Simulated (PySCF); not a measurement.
## Electronic structure of C11H18O10 in real space

Input file:

```
{"job": {"xc": "KT3", "basis": "6-31G*", "kind": "nmr", "pop": true}, "charge": 0, "multiplicity": 1}
C      6.145199    -1.373414     1.989885
O      5.389093    -2.172529     1.108801
C      4.266009    -1.537982     0.559036
C      4.626189    -0.495491    -0.514515
O      3.471680    -0.087212    -1.242667
C      2.677511     0.793596    -0.638105
O      2.856637     1.268749     0.448986
O      1.662735     1.081339    -1.452062
C      0.708204     2.017063    -0.960505
C     -0.259248     1.384857     0.041536
O     -1.006655     0.312200    -0.520077
C     -1.983798     0.661982    -1.349155
O     -2.223498     1.771521    -1.732239
O     -2.648615    -0.440369    -1.715894
C     -3.823060    -0.224725    -2.488463
C     -4.939014     0.393713    -1.639691
O     -5.234952    -0.440870    -0.525669
C     -4.508420    -0.235949     0.577439
O     -3.733167     0.661151     0.756267
O     -4.809192    -1.181064     1.461651
C     -4.115200    -1.100779     2.701092
H      6.693973    -0.586820     1.461823
H      5.505975    -0.912355     2.751012
H      6.856087    -2.043205     2.470110
H      3.675343    -2.331165     0.092758
H      3.667491    -1.053565     1.343889
H      5.296536    -0.937631    -1.253519
H      5.091831     0.382545    -0.055579
H      0.167691     2.367609    -1.840360
H      1.223421     2.848320    -0.468630
H      0.290335     0.944477     0.874610
H     -0.947128     2.155699     0.402742
H     -4.111128    -1.216878    -2.838422
H     -3.604711     0.438408    -3.331716
H     -5.858061     0.462049    -2.222744
H     -4.630699     1.383926    -1.289018
H     -4.353786    -0.166470     3.212807
H     -3.037111    -1.149064     2.536739
H     -4.453082    -1.953072     3.284286
```

Command:

```sh
OMP_NUM_THREADS=1 python ens_run.py task.json out
```

Geometry: GFN2-xTB.

Level of theory: KT3/6-31G*, SCF density, gas phase, non-relativistic in PySCF 2.14.0.

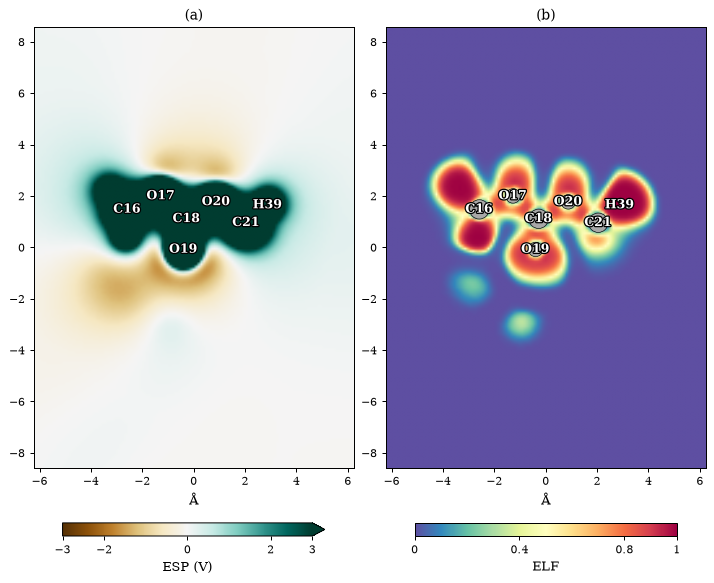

Figure 1. (a) electrostatic potential; (b) electron localisation function on the plane of atoms O17, C18 and O19. Grey discs cover the atomic cores in the ELF map.

**Interpret the plot.**

The section cuts through C, O and H sites.
C–O (1.20 Å): the ELF peaks at about 0.85 between the atoms (a multiple bond).
C–H (1.09 Å): the ELF climbs to about 1 towards the hydrogen, as it does in any bond to H (a covalent bond by its length).
C–O (1.34 Å): the ELF peaks at about 0.85 between the atoms: a shared but strongly polarised pair.
The ELF also peaks beside O20 and O17, away from the bonds: lone-pair regions.
In this plane, outside the dense part of the molecule, the potential is most negative (−1.6 V) near O19.

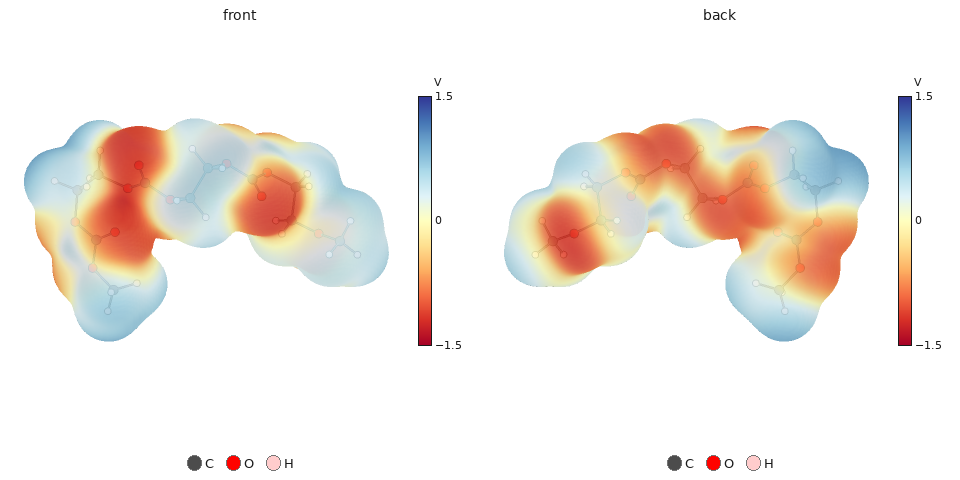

Figure 2. The electrostatic potential painted on the density surface at 0.001 e/bohr³, seen from the front and from behind; the colour scale runs from red (negative) to blue (positive).

**Which sites attract a positive test charge, and which a negative one?**

A positive charge is drawn to the negative regions and a negative charge to the positive ones. The most negative region (about −1.2 V) lies over O2, O13 and O19, the most positive (about +0.9 V) over C15, C16 and H35.

**What dipole moment does the calculation give?**

Its dipole moment is 0.90 D.

Timing: the KT3/6-31G* NMR shielding run behind this (39 atoms in its input) took 4.5 min on one thread of Arm Neoverse V1, with a peak memory of 1.7 GiB. The host was shared with other jobs.
